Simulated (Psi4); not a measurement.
Single-point calculation of SiHBrF (charge +1)

The run: single-point calculation of SiHBrF, charge +1. Method and program: M06-2X/cc-pVTZ, RKS (Psi4 1.11).

The geometry is that of the parent species in another charge or spin state. The geometry comes from this level: PBE0-D4/def2-TZVP.

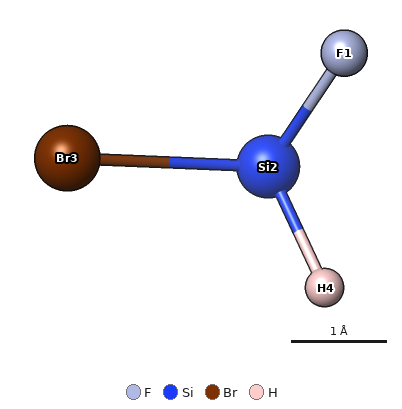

Fig. 1: The structure (ball-and-stick view, seen on its broad side; atoms are numbered from 1 in the order of the input). Bond lengths as drawn: Br–Si 2.21 Å, F–Si 1.60 Å and H–Si 1.49 Å.

## The input (job.inp)
```
memory 1600 MB

molecule {
  1 1
  F     -2.03617990    -0.53932784     2.03769168
  Si    -0.54764263    -0.48131324    -0.58543715
  Br     3.50015073    -1.21641671     0.13927282
  H     -0.81144840     2.12291833    -1.62988878
  units au
  symmetry c1
}

set {
  basis                cc-pVTZ
  puream               true
  scf_type             pk
  dft_radial_points    99
  dft_spherical_points 590
}

E, wfn = energy("m06-2x", return_wfn=True)
print_variables()
```

Machine: 1 thread of Intel Xeon (Sapphire Rapids), 64 GiB of memory available, shared host.

Launched with:
```bash
psi4 job.inp job.out -n 1
```

## Output
```
Psi4 1.11 release

   => Loading Basis Set <=

    Name: CC-PVTZ
    Role: ORBITAL
    Keyword: BASIS

         ---------------------------------------------------------
                                   SCF
                              RKS Reference
                        1 Threads,   1525 MiB Core
         ---------------------------------------------------------

  ==> Geometry <==

    Molecular point group: c1
    Full point group: C1

    Geometry (in Bohr), charge = 1, multiplicity = 1:

       Center              X                  Y                   Z               Mass
    ------------   -----------------  -----------------  -----------------  -----------------
         F           -3.780861941227     0.387139493727     1.788028007373    18.998403162730
         SI          -2.292324671227     0.445154093727    -0.835100822627    27.976926534650
         BR           1.755468688773    -0.289949376273    -0.110390852627    78.918337600000
         H           -2.556130441227     3.049385663727    -1.879552452627     1.007825032230

  Running in c1 symmetry.

  Rotational constants: A =      0.74251  B =      0.08580  C =      0.07794 [cm^-1]
  Rotational constants: A =  22259.85362  B =   2572.26933  C =   2336.52633 [MHz]
  Nuclear repulsion =  225.521655825685940

  Charge       = 1
  Multiplicity = 1
  Electrons    = 58
  Nalpha       = 29
  Nbeta        = 29

  ==> Algorithm <==

  SCF Algorithm Type is PK.
  DIIS enabled.
  MOM disabled.
  Fractional occupation disabled.
  Guess Type is SAD.
  Energy threshold   = 1.00e-06
  Density threshold  = 1.00e-06
  Integral threshold = 1.00e-12

  ==> Primary Basis <==

  Basis Set: CC-PVTZ
    Blend: CC-PVTZ
    Number of shells: 43
    Number of basis functions: 121
    Number of Cartesian functions: 138
    Spherical Harmonics?: true
    Max angular momentum: 3

  ==> DFT Potential <==

   => LibXC <=

    Version 7.1.2

   => Composite Functional: M06-2X <=

    Deriv               =              1
    GGA                 =           TRUE
    Meta                =           TRUE

    Exchange Hybrid     =           TRUE
    MP2 Hybrid          =          FALSE

   => Exchange Functionals <=

    1.0000   XC_HYB_MGGA_X_M06_2X

   => Exact (HF) Exchange <=

    0.5400               HF

   => Correlation Functionals <=

    1.0000   XC_MGGA_C_M06_2X

   => LibXC Density Thresholds  <==

    XC_MGGA_C_M06_2X:  1.00E-12
    XC_HYB_MGGA_X_M06_2X:  1.00E-15

   => Molecular Quadrature <=

    Radial Scheme          =       TREUTLER
    Pruning Scheme         =           NONE
    Nuclear Scheme         =       TREUTLER

    Blocking Scheme        =         OCTREE
    BS radius alpha        =              1
    Pruning alpha          =              1
    Radial Points          =             99
    Spherical Points       =            590
    Total Points           =         221255
    Total Blocks           =           1662
    Max Points             =            256
    Max Functions          =            121
    Weights Tolerance      =       1.00E-15

  ==> Integral Setup <==

  Using in-core PK algorithm.
   Calculation information:
      Number of atoms:                   4
      Number of AO shells:              43
      Number of primitives:            213
      Number of atomic orbitals:       138
      Number of basis functions:       121

      Integral cutoff                 1.00e-12
      Number of threads:                 1

  Performing in-core PK
  Using 54486542 doubles for integral storage.
  We computed 434327 shell quartets total.
  Whereas there are 447931 unique shell quartets.

  ==> DiskJK: Disk-Based J/K Matrices <==

    J tasked:                  Yes
    K tasked:                  Yes
    wK tasked:                  No
    Memory [MiB]:             1029
    Schwarz Cutoff:          1E-12

  Cached 6.7% of DFT collocation blocks in 0.107 [GiB].

  Minimum eigenvalue in the overlap matrix is 3.5344463218E-03.
  Reciprocal condition number of the overlap matrix is 7.9749162961E-04.
    Using symmetric orthogonalization.

  ==> Pre-Iterations <==

  SCF Guess: Superposition of Atomic Densities via on-the-fly atomic UHF (no occupation information).

   -------------------------
    Irrep   Nso     Nmo
   -------------------------
     A        121     121
   -------------------------
    Total     121     121
   -------------------------

  ==> Iterations <==

                        Total Energy        Delta E     RMS |[F,P]|

   @RKS iter SAD: -2962.31661997932724   -2.96232e+03   0.00000e+00
   @RKS iter   1: -2963.61415248405956   -1.29753e+00   9.25267e-03 ADIIS/DIIS
   @RKS iter   2: -2963.40313963457720    2.11013e-01   9.24662e-03 ADIIS/DIIS
   @RKS iter   3: -2963.86351770473857   -4.60378e-01   1.64644e-03 ADIIS/DIIS
   @RKS iter   4: -2963.89271769906418   -2.92000e-02   3.31477e-04 ADIIS/DIIS
   @RKS iter   5: -2963.89371494567240   -9.97247e-04   1.25424e-04 ADIIS/DIIS
   @RKS iter   6: -2963.89382165456027   -1.06709e-04   4.69805e-05 DIIS
   @RKS iter   7: -2963.89384203591408   -2.03814e-05   1.81376e-05 DIIS
   @RKS iter   8: -2963.89384806030785   -6.02439e-06   5.20546e-06 DIIS
   @RKS iter   9: -2963.89384925010154   -1.18979e-06   1.20373e-06 DIIS
   @RKS iter  10: -2963.89384931614632   -6.60448e-08   2.88372e-07 DIIS
  Energy and wave function converged.

  ==> Post-Iterations <==

   Electrons on quadrature grid:
      Ntotal   =   57.9999996851 ; deviation = -3.149e-07

    Orbital Energies [Eh]
    ---------------------

    Doubly Occupied:

       1A   -485.635182     2A    -67.426776     3A    -63.622285
       4A    -57.442825     5A    -57.440978     6A    -57.440494
       7A    -25.498809     8A     -9.285662     9A     -7.107634
      10A     -7.100810    11A     -7.098972    12A     -5.937052
      13A     -4.249678    14A     -4.245711    15A     -4.244133
      16A     -3.141433    17A     -3.139634    18A     -3.137823
      19A     -3.131508    20A     -3.131425    21A     -1.588833
      22A     -1.114589    23A     -0.891896    24A     -0.797740
      25A     -0.788928    26A     -0.768992    27A     -0.668178
      28A     -0.610802    29A     -0.602415

    Virtual:

      30A     -0.384931    31A     -0.200121    32A     -0.188435
      33A     -0.130312    34A     -0.048832    35A     -0.007245
      36A      0.005806    37A      0.014616    38A      0.030777
      39A      0.036606    40A      0.059043    41A      0.099206
      42A      0.120105    43A      0.137391    44A      0.161716
      45A      0.168841    46A      0.205371    47A      0.273751
      48A      0.301829    49A      0.321444    50A      0.354101
      51A      0.378206    52A      0.556372    53A      0.568174
      54A      0.591386    55A      0.639262    56A      0.658259
      57A      0.678340    58A      0.702612    59A      0.717130
      60A      0.752179    61A      0.786497    62A      0.812655
      63A      0.841961    64A      0.909079    65A      0.940971
      66A      0.959605    67A      0.996805    68A      1.028181
      69A      1.137057    70A      1.237788    71A      1.291427
      72A      1.293796    73A      1.326308    74A      1.348967
      75A      1.405236    76A      1.438493    77A      1.455104
      78A      1.484611    79A      1.574710    80A      1.581673
      81A      1.596192    82A      1.626563    83A      1.659710
      84A      1.698276    85A      1.771707    86A      1.871137
      87A      1.898401    88A      1.951179    89A      1.998288
      90A      2.093381    91A      2.262532    92A      2.314895
      93A      2.437261    94A      2.590065    95A      2.710734
      96A      2.979463    97A      3.022708    98A      3.044254
      99A      3.301083   100A      3.344386   101A      3.434602
     102A      3.605942   103A      3.660977   104A      3.676965
     105A      4.417336   106A      4.507523   107A      4.551025
     108A      5.019694   109A      6.659531   110A      6.661425
     111A      6.662009   112A      6.668509   113A      6.675283
     114A      6.681739   115A      6.698350   116A      8.076948
     117A      8.097117   118A      8.329264   119A      8.353169
     120A      8.484170   121A     10.789942

    Final Occupation by Irrep:
              A
    DOCC [    29 ]
    NA   [    29 ]
    NB   [    29 ]

  @RKS Final Energy: -2963.89384931614632

   => Energetics <=

    Nuclear Repulsion Energy =            225.5216558256859400
    One-Electron Energy =               -4558.3070281458039972
    Two-Electron Energy =                1426.8463417228181243
    DFT Exchange-Correlation Energy =     -57.9548187188467594
    Empirical Dispersion Energy =           0.0000000000000000
    VV10 Nonlocal Energy =                  0.0000000000000000
    Total Energy =                      -2963.8938493161463157

Computation Completed

Properties will be evaluated at   0.000000,   0.000000,   0.000000 [a0]

Properties computed using the SCF density matrix

 Multipole Moments:

 ------------------------------------------------------------------------------------
     Multipole            Electronic (a.u.)      Nuclear  (a.u.)        Total (a.u.)
 ------------------------------------------------------------------------------------

 L = 1.  Multiply by 2.5417464519 to convert [e a0] to [Debye]
 Dipole X            :          5.7907295           -7.2350292           -1.4442997
 Dipole Y            :         -2.3414688            2.6175702            0.2761014
 Dipole Z            :          0.0096412           -1.3423917           -1.3327505
 Magnitude           :                                                    1.9845547

 ------------------------------------------------------------------------------------

	total time  =         52 seconds =       0.87 minutes

  Variable Map:
  ----------------------------------------------------------------------------
  "CURRENT ENERGY"              =>   -2963.893849316146
  "CURRENT REFERENCE ENERGY"    =>   -2963.893849316146
  "DD SOLVATION ENERGY"         =>       0.000000000000
  "DFT FUNCTIONAL TOTAL ENERGY" =>   -2963.893849316146
  "DFT TOTAL ENERGY"            =>   -2963.893849316146
  "DFT VV10 ENERGY"             =>       0.000000000000
  "DFT XC ENERGY"               =>     -57.954818718847
  "GRID ELECTRONS ALPHA"        =>      28.999999842537
  "GRID ELECTRONS BETA"         =>      28.999999842537
  "GRID ELECTRONS TOTAL"        =>      57.999999685074
  "NUCLEAR REPULSION ENERGY"    =>     225.521655825686
  "ONE-ELECTRON ENERGY"         =>   -4558.307028145804
  "PCM POLARIZATION ENERGY"     =>       0.000000000000
  "PE ENERGY"                   =>       0.000000000000
  "SCF ITERATION ENERGY"        =>   -2963.893849316146
  "SCF ITERATIONS"              =>      10.000000000000
  "SCF TOTAL ENERGY"            =>   -2963.893849316146
  "TWO-ELECTRON ENERGY"         =>    1426.846341722818
  "XC GRID RADIAL POINTS"       =>      99.000000000000
  "XC GRID SPHERICAL POINTS"    =>     590.000000000000
  "XC GRID TOTAL POINTS"        =>  221255.000000000000

  Array Variable Map:
  ----------------------------------------------------------------------------
  "CURRENT DIPOLE"              =>      -1.444299701040 ... -1.332750510590 1 by 3
  "SCF DIPOLE"                  =>      -1.444299701040 ... -1.332750510590 1 by 3
  "SCF TOTAL ENERGIES"          =>   -2962.316619979327 ... -2963.893849316146 1 by 11

    Psi4 run time: 0:00:51.29
```

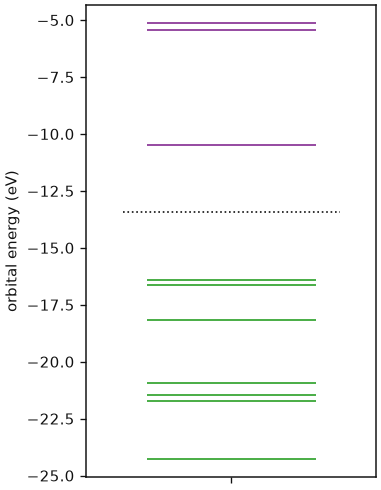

Fig. 2: Orbital energies near the frontier; the dotted line parts filled from empty levels, and levels within 0.02 eV of each other stand side by side. Highest filled −16.39 eV, lowest empty −10.47 eV, 5.92 eV apart.

## Key numbers

| quantity | value |
| --- | --- |
| outcome | converged |
| total energy | −2963.893849 hartree |
| basis functions | 121 |
| HOMO | −16.39 eV |
| LUMO | −10.47 eV |
| wall time | 52 s |
| peak memory | 1.5 GiB |
